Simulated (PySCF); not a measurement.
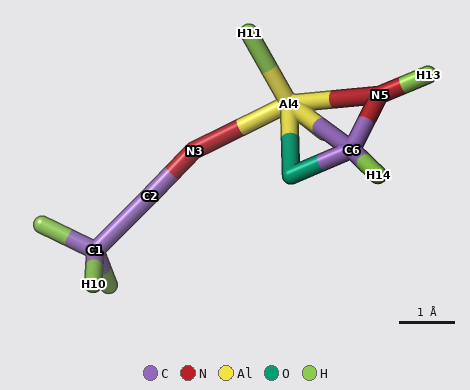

The input geometry (stick view, seen at a tilt; atoms are numbered from 1 in the order of the input). Sticks mark near contacts.

**NMR shielding calculation, with input and output: C$_{3}$H$_{7}$AlN$_{2}$O**

The run: NMR shielding calculation of C$_{3}$H$_{7}$AlN$_{2}$O. Method and program: GIAO BP86/pcSseg-1 NMR shielding, non-relativistic, gas phase (PySCF 2.14.0).

The geometry comes from this level: GFN2-xTB. Figures and captions count atoms from 1; the log counts them from 0 in places.

### The input
```
{"job": {"kind": "nmr", "xc": "BP86", "basis": "pcSseg-1", "pop": true}, "charge": 0, "multiplicity": 1}
C      3.041400     1.133757    -0.054408
C      1.860135     0.412704     0.296152
N      0.924091    -0.174345     0.597892
Al    -0.937447    -0.960953     0.420199
N     -2.791353    -1.073758    -0.364365
C     -2.436622    -0.023342    -1.023633
O     -1.268767     0.434533    -0.844628
H      3.564042     1.446620     0.849137
H      3.694499     0.497047    -0.650653
H      2.763443     2.012394    -0.635784
H     -1.288644    -0.556475     1.868879
H     -0.302922    -2.215632    -0.235277
H     -3.725904    -1.429710    -0.515545
H     -3.096629     0.496687    -1.735111
```

The first line tells a small driver script what to run in PySCF; the rest is the geometry in Å.

Machine: 1 CPU thread, shared host.

Launch command:
```bash
OMP_NUM_THREADS=1 python <driver script> task.json out
```

### The program's output
```
coarse grid: 12432 points
cycle   1  E = -545.4716235375  dE =  9.112e-01  |g| = 9.366e-01  |ddm| = 3.409e+00
cycle   2  E = -544.4898107905  dE =  9.818e-01  |g| = 2.338e+00  |ddm| = 2.467e+00
cycle   3  E = -545.5847797920  dE = -1.095e+00  |g| = 5.482e-01  |ddm| = 2.055e+00
cycle   4  E = -545.6464730406  dE = -6.169e-02  |g| = 1.932e-01  |ddm| = 4.863e-01
cycle   5  E = -545.6537539397  dE = -7.281e-03  |g| = 5.937e-02  |ddm| = 1.482e-01
cycle   6  E = -545.6544434542  dE = -6.895e-04  |g| = 2.305e-02  |ddm| = 5.122e-02
cycle   7  E = -545.6545248359  dE = -8.138e-05  |g| = 1.566e-02  |ddm| = 2.451e-02
cycle   8  E = -545.6545744538  dE = -4.962e-05  |g| = 1.818e-03  |ddm| = 9.278e-03
cycle   9  E = -545.6545751479  dE = -6.942e-07  |g| = 3.911e-04  |ddm| = 1.774e-03
final grid: 116312 points
cycle  10  E = -545.7183157702  dE = -2.960e-05  |g| = 7.709e-03  |ddm| = 2.350e-02
cycle  11  E = -545.7182555961  dE =  6.017e-05  |g| = 1.885e-02  |ddm| = 1.639e-02
cycle  12  E = -545.7183237392  dE = -6.814e-05  |g| = 3.558e-03  |ddm| = 1.422e-02
cycle  13  E = -545.7183267826  dE = -3.043e-06  |g| = 5.369e-04  |ddm| = 2.746e-03
cycle  14  E = -545.7183268060  dE = -2.338e-08  |g| = 4.116e-04  |ddm| = 4.824e-04
cycle  15  E = -545.7183267951  dE =  1.093e-08  |g| = 1.064e-04  |ddm| = 2.605e-04
cycle  16  E = -545.7183267975  dE = -2.393e-09  |g| = 2.908e-05  |ddm| = 8.245e-05
cycle  17  E = -545.7183267976  dE = -1.708e-10  |g| = 5.885e-06  |ddm| = 2.154e-05
```

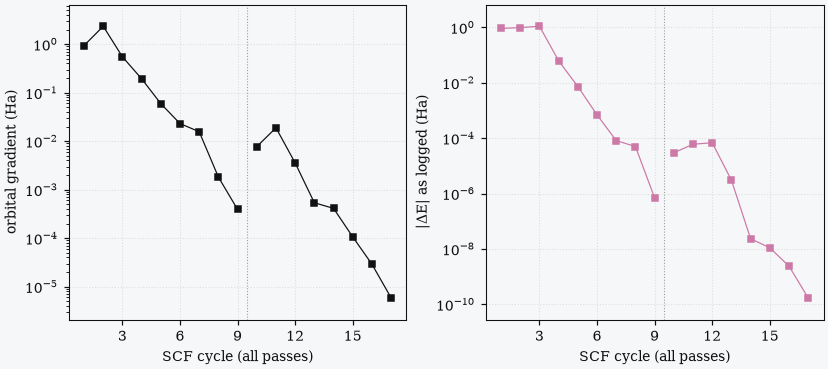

Convergence of the self-consistent field: orbital gradient and size of the energy change against the SCF cycle. The dotted line marks the change from a coarse to the final integration grid. The first 9 cycles use a coarse grid, the final grid takes over at cycle 10, and the field converges after 17 cycles in all.

```
converged SCF energy = -545.7183267976

GIAO shielding tensors (ppm)
atom      isotropic    diamagn.    paramagn.     s11        s22        s33       span
  0 C      181.354     250.895     -69.541    173.297    173.537    197.229     23.931
  1 C       58.491     270.093    -211.602    -44.725    -32.090    252.287    297.012
  2 N       10.330     337.945    -327.616   -146.746   -140.218    317.954    464.700
  3 Al     470.981     795.678    -324.696    357.638    524.117    531.189    173.551
  4 N       64.565     330.818    -266.252   -103.498    121.580    175.614    279.111
  5 C       11.504     247.030    -235.525    -65.907      6.976     93.444    159.351
  6 O       66.173     399.185    -333.012    -65.361     26.664    237.215    302.576
  7 H       29.488      25.884       3.605     24.884     27.370     36.211     11.327
  8 H       29.470      27.085       2.385     24.883     27.473     36.054     11.171
  9 H       29.404      29.163       0.241     24.641     27.772     35.799     11.159
 10 H       27.846      30.462      -2.616     24.067     27.118     32.353      8.287
 11 H       27.517      30.616      -3.100     23.718     27.160     31.671      7.953
 12 H       25.098      31.070      -5.973     23.309     24.913     27.072      3.763
 13 H       23.400      27.558      -4.158     20.217     22.978     27.005      6.789
```

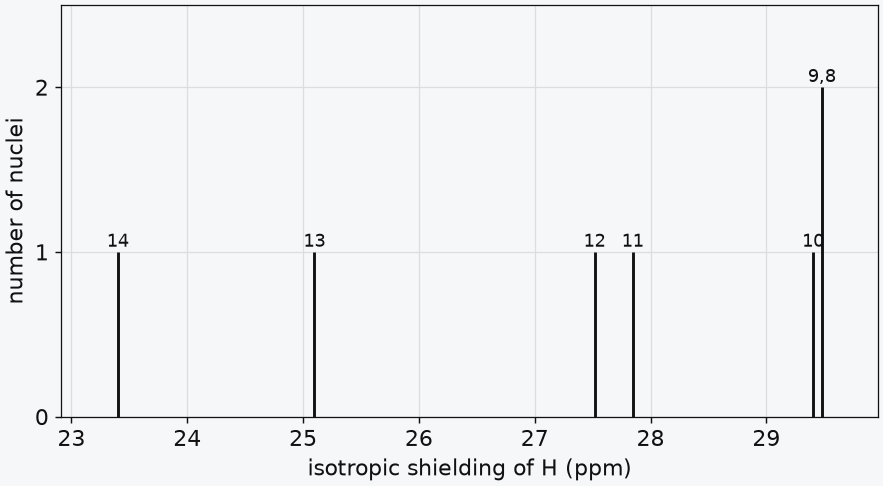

Isotropic shieldings of the hydrogen nuclei in this fixed geometry, labelled by atom number; shielding grows to the right, so chemical shift grows to the left. The least shielded is H14 (23.4 ppm), the most shielded H8 (29.5 ppm).

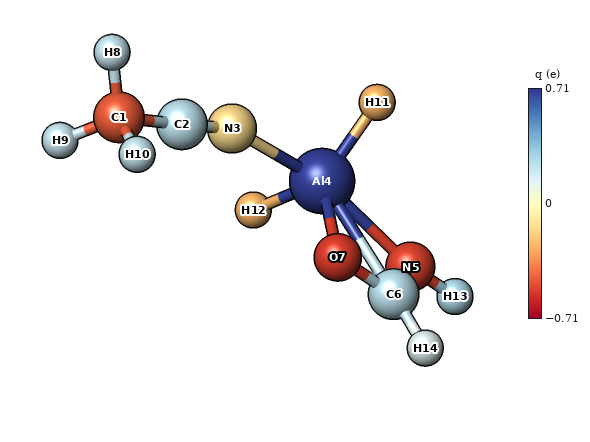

IAO charges, as the colour of each atom (ball-and-stick view, seen at a tilt; atoms are numbered from 1 in the order of the input). By element: C −0.46 to +0.24, N −0.51 to −0.15, Al +0.68, O −0.53 and H −0.25 to +0.27 e.

### Key numbers

```csv
quantity,value
outcome,converged
total energy,−545.718327 hartree
HOMO,−5.79 eV
LUMO,−1.48 eV
dipole moment,5.21 D
"isotropic shielding, C",11.5 to 181.4 ppm
"isotropic shielding, N",10.3 to 64.6 ppm
"isotropic shielding, Al",471.0 ppm
"isotropic shielding, O",66.2 ppm
"isotropic shielding, H",23.4 to 29.5 ppm
wall time,30 s
peak memory,0.67 GiB
```

### Remarks

Settings chosen away from the usual ones: BP86/pcSseg-1.

Hardware: one thread of Intel Xeon Platinum 8488C. The machine was shared with other jobs.
